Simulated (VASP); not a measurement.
## Single-point calculation of YN

System: YN (Fm-3m, 2 atoms in the cell).
Method: DFT, plane waves, PAW, settings varied from a r2SCAN run (VASP 6.6.1).

The structure was built on a prototype by a generator. The geometry comes from this level: r2SCAN (a point of a series of strains).

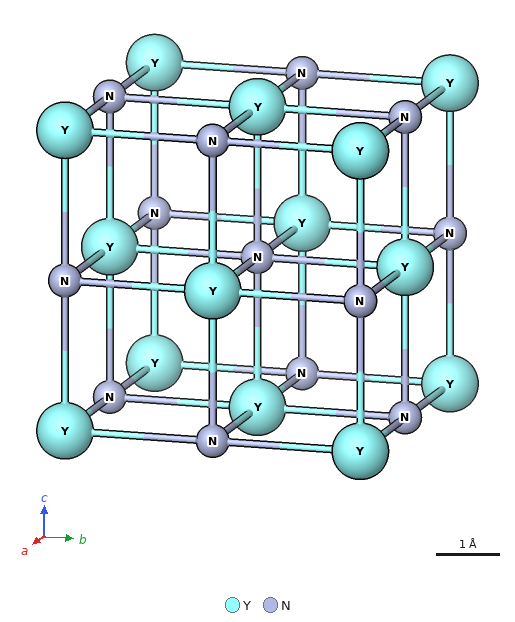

Fig. 1: The input geometry (ball-and-stick view of the cell 4 times as large as that of the calculation, set on its symmetry axes, seen slightly off an axis). Near neighbours in the crystal (not all of them lie inside the picture): Y has 6 N at 2.47 Å; N has 6 Y at 2.47 Å.

INCAR
```
ENCUT = 520.000000
SIGMA = 0.010000
EDIFF = 1.00e-07
ALGO = Normal
METAGGA = R2SCAN
PREC = Accurate
IBRION = -1
ISIF = 2
ISMEAR = 0
NBANDS = 15
NSW = 0
LASPH = .TRUE.
LCHARG = .FALSE.
LWAVE = .FALSE.
LREAL = .FALSE.
NELMIN = 4
NELM = 58
```

KPOINTS
```
KPOINTS created by Atomic Simulation Environment
0
Gamma
10 10 10
0 0 0
```

POSCAR
```
Y  N
 1.0000000000000000
     0.0000000000000000    2.4725286241000002    2.4725286241000002
     2.4725286241000002    0.0000000000000000    2.4725286241000002
     2.4725286241000002    2.4725286241000002    0.0000000000000000
 Y   N
   1   1
Cartesian
  0.0000000000000000  0.0000000000000000  0.0000000000000000
  2.4725286241000002  2.4725286241000002  2.4725286241000002
```

Launched with:
```bash
mpirun -np 1 vasp_std
```

OSZICAR
```
N       E                     dE             d eps       ncg     rms          rms(c)
DAV:   1     0.358749925294E+02    0.35875E+02   -0.86999E+03  1410   0.110E+03
DAV:   2    -0.384549104727E+02   -0.74330E+02   -0.67194E+02  1893   0.235E+02
DAV:   3    -0.415943189128E+02   -0.31394E+01   -0.31134E+01  1833   0.415E+01
DAV:   4    -0.416479658846E+02   -0.53647E-01   -0.53634E-01  1627   0.528E+00
DAV:   5    -0.416486300663E+02   -0.66418E-03   -0.66415E-03  1753   0.490E-01    0.301E+01
DAV:   6    -0.332317421459E+02    0.84169E+01   -0.62100E+00  1690   0.222E+01    0.301E+01
DAV:   7    -0.334097297524E+02   -0.17799E+00   -0.40522E-01  1697   0.565E+00    0.202E+01
DAV:   8    -0.334327534778E+02   -0.23024E-01   -0.14581E-01  1889   0.348E+00    0.276E+00
DAV:   9    -0.334291949826E+02    0.35585E-02   -0.18719E-02  1718   0.110E+00    0.856E-01
DAV:  10    -0.334292035309E+02   -0.85483E-05   -0.12554E-03  1627   0.399E-01    0.240E-01
DAV:  11    -0.334292439292E+02   -0.40398E-04   -0.18057E-04  1718   0.137E-01    0.793E-02
DAV:  12    -0.334292419854E+02    0.19438E-05   -0.39291E-05  1704   0.677E-02    0.282E-02
DAV:  13    -0.334292430107E+02   -0.10253E-05   -0.53258E-06  1599   0.215E-02    0.800E-03
DAV:  14    -0.334292429037E+02    0.10701E-06   -0.22960E-07  1830   0.380E-03    0.228E-03
DAV:  15    -0.334292428235E+02    0.80187E-07   -0.10815E-07  1527   0.301E-03
   1 F= -.33429243E+02 E0= -.33429243E+02  d E =-.456152E-33
```

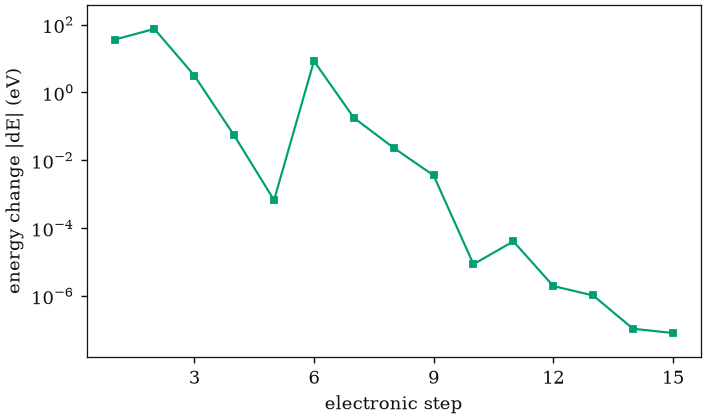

Fig. 2: Convergence of the self-consistent field: energy change |dE| against the electronic step. It takes 15 electronic steps. The density is held fixed in the first few steps, and dE rises again when its update begins.

Parts of OUTCAR
```
k-points           NKPTS =     47   k-points in BZ     NKDIM =     47   number of bands    NBANDS=     15

   NELECT =      16.0000    total number of electrons

   dimension x,y,z NGX =    28 NGY =   28 NGZ =   28
   dimension x,y,z NGXF=    56 NGYF=   56 NGZF=   56

  energy-cutoff  :      520.00
  volume of cell :       30.23
      direct lattice vectors                 reciprocal lattice vectors
     0.000000000  2.472528624  2.472528624    -0.202222128  0.202222128  0.202222128
     2.472528624  0.000000000  2.472528624     0.202222128 -0.202222128  0.202222128
     2.472528624  2.472528624  0.000000000     0.202222128  0.202222128 -0.202222128

 k-points in reciprocal lattice and weights: KPOINTS created by Atomic Simulation Env
   0.00000000  0.00000000  0.00000000       0.001
   0.10000000  0.00000000  0.00000000       0.008
   0.20000000  0.00000000  0.00000000       0.008
   0.30000000  0.00000000  0.00000000       0.008
   0.40000000  0.00000000  0.00000000       0.008
   0.50000000  0.00000000  0.00000000       0.004
   0.10000000  0.10000000  0.00000000       0.006
   0.20000000  0.10000000  0.00000000       0.024
   0.30000000  0.10000000  0.00000000       0.024
   0.40000000  0.10000000  0.00000000       0.024
   0.50000000  0.10000000  0.00000000       0.024
  -0.40000000  0.10000000  0.00000000       0.024
  -0.30000000  0.10000000  0.00000000       0.024
  -0.20000000  0.10000000  0.00000000       0.024
  -0.10000000  0.10000000  0.00000000       0.012
   0.20000000  0.20000000  0.00000000       0.006
   0.30000000  0.20000000  0.00000000       0.024
   0.40000000  0.20000000  0.00000000       0.024
   0.50000000  0.20000000  0.00000000       0.024
  -0.40000000  0.20000000  0.00000000       0.024
  -0.30000000  0.20000000  0.00000000       0.024
  -0.20000000  0.20000000  0.00000000       0.012
   0.30000000  0.30000000  0.00000000       0.006
   0.40000000  0.30000000  0.00000000       0.024
   0.50000000  0.30000000  0.00000000       0.024
  -0.40000000  0.30000000  0.00000000       0.024
  -0.30000000  0.30000000  0.00000000       0.012
   0.40000000  0.40000000  0.00000000       0.006
   0.50000000  0.40000000  0.00000000       0.024
  -0.40000000  0.40000000  0.00000000       0.012
   0.50000000  0.50000000  0.00000000       0.003
   0.30000000  0.20000000  0.10000000       0.024
   0.40000000  0.20000000  0.10000000       0.048
   0.50000000  0.20000000  0.10000000       0.048
  -0.40000000  0.20000000  0.10000000       0.024
   0.40000000  0.30000000  0.10000000       0.024
   0.50000000  0.30000000  0.10000000       0.048
  -0.40000000  0.30000000  0.10000000       0.048
  -0.30000000  0.30000000  0.10000000       0.048
  -0.20000000  0.30000000  0.10000000       0.024
   0.50000000  0.40000000  0.10000000       0.024
  -0.40000000  0.40000000  0.10000000       0.048
  -0.30000000  0.40000000  0.10000000       0.024
  -0.40000000  0.50000000  0.10000000       0.012
  -0.40000000  0.40000000  0.20000000       0.024
  -0.30000000  0.40000000  0.20000000       0.024
  -0.30000000  0.50000000  0.20000000       0.012

 E-fermi :   3.8986

 k-point     1 :       0.0000    0.0000    0.0000
  band No.  band energies     occupation
      1     -38.5058      2.00000
      2     -17.5156      2.00000
      3     -17.5156      2.00000
      4     -17.5156      2.00000
      5      -9.7560      2.00000
      6       3.8175      2.00000
      7       3.8175      2.00000
      8       3.8175      2.00000
      9       7.3419      0.00000
     10       7.3419      0.00000
     11       7.3419      0.00000
     12       8.3690      0.00000
     13       9.2790      0.00000
     14       9.2790      0.00000
     15      15.3301      0.00000

 k-point     2 :       0.1000    0.0000    0.0000
  band No.  band energies     occupation
      1     -38.4958      2.00000
      2     -17.6267      2.00000
      3     -17.5225      2.00000
      4     -17.5225      2.00000
      5      -9.5969      2.00000
      6       3.2230      2.00000
      7       3.4942      2.00000
      8       3.4942      2.00000
      9       7.4202      0.00000
     10       7.5820      0.00000
     11       7.5820      0.00000
     12       8.9381      0.00000
     13       9.7712      0.00000
     14       9.7712      0.00000
     15      15.9518      0.00000

 k-point     3 :       0.2000    0.0000    0.0000
  band No.  band energies     occupation
      1     -38.4697      2.00000
      2     -17.9017      2.00000
      3     -17.5407      2.00000
      4     -17.5407      2.00000
      5      -9.1902      2.00000
      6       2.0523      2.00000
      7       2.8262      2.00000
      8       2.8262      2.00000
      9       7.6491      0.00000
     10       8.2229      0.00000
     11       8.2229      0.00000
     12      10.1578      0.00000
     13      10.9624      0.00000
     14      10.9624      0.00000
     15      17.3981      0.00000

 k-point     4 :       0.3000    0.0000    0.0000
  band No.  band energies     occupation
      1     -38.4371      2.00000
      2     -18.2154      2.00000
      3     -17.5629      2.00000
      4     -17.5629      2.00000
      5      -8.6969      2.00000
      6       0.9305      2.00000
      7       2.1927      2.00000
      8       2.1927      2.00000
      9       8.2010      0.00000
     10       9.1368      0.00000
     11       9.1368      0.00000
     12      11.2460      0.00000
     13      12.3880      0.00000
     14      12.3880      0.00000
     15      18.1790      0.00000

 k-point     5 :       0.4000    0.0000    0.0000
  band No.  band energies     occupation
      1     -38.4106      2.00000
      2     -18.4520      2.00000
      3     -17.5807      2.00000
      4     -17.5807      2.00000
      5      -8.2961      2.00000
      6       0.1428      2.00000
      7       1.7682      2.00000
      8       1.7682      2.00000
      9       9.1095      0.00000
     10      10.0707      0.00000
     11      10.0707      0.00000
     12      11.4382      0.00000
     13      13.6626      0.00000
     14      13.6626      0.00000
     15      17.9946      0.00000

 [... the levels of 41 k-points are left out ...]

 k-point    47 :      -0.3000    0.5000    0.2000
  band No.  band energies     occupation
      1     -38.3669      2.00000
      2     -18.1093      2.00000
      3     -17.9674      2.00000
      4     -17.8792      2.00000
      5      -8.9546      2.00000
      6       1.8434      2.00000
      7       2.2041      2.00000
      8       2.3780      2.00000
      9       7.2136      0.00000
     10       9.2029      0.00000
     11      11.3121      0.00000
     12      11.9613      0.00000
     13      12.8094      0.00000
     14      16.4277      0.00000
     15      16.8520      0.00000

  Total       -0.8973602     -0.8973602     -0.8973602     -0.0000000      0.0000000      0.0000000
  in kB      -47.5579810    -47.5579810    -47.5579810     -0.0000000      0.0000000      0.0000000
  external PRESSURE =     -47.5579810 kB  Pullay stress =       0.0000000 kB

 POSITION                                       TOTAL-FORCE (eV/Angst)
 -----------------------------------------------------------------------------------
      0.00000      0.00000      0.00000        -0.000000     -0.000000     -0.000000
      2.47253      2.47253      2.47253         0.000000      0.000000      0.000000
 -----------------------------------------------------------------------------------
    total drift:                                0.000000      0.000000      0.000000

  FREE ENERGIE OF THE ION-ELECTRON SYSTEM (eV)
  ---------------------------------------------------
  free  energy   TOTEN  =       -33.4292428235 eV

  energy  without entropy=      -33.4292428235  energy(sigma->0) =      -33.42924282
```

Key numbers

- outcome: converged
- space group (tolerance 0.01 Å): Fm-3m (225)
- electrons treated: 16
- free energy: −33.4292 eV
- Fermi energy: 3.899 eV
- band gap: 0.64 eV
- pressure: −4.76 GPa
- largest force (length of the vector): under 0.001 eV/Å
- hardware: 1 CPU thread, shared host
- wall time: 1.9 min
- peak memory: 0.19 GiB

Settings chosen away from the usual ones: NELMIN = 4; NELM = 58.

Hardware: one MPI rank of Intel Xeon Platinum 8488C. The machine was shared with other jobs.
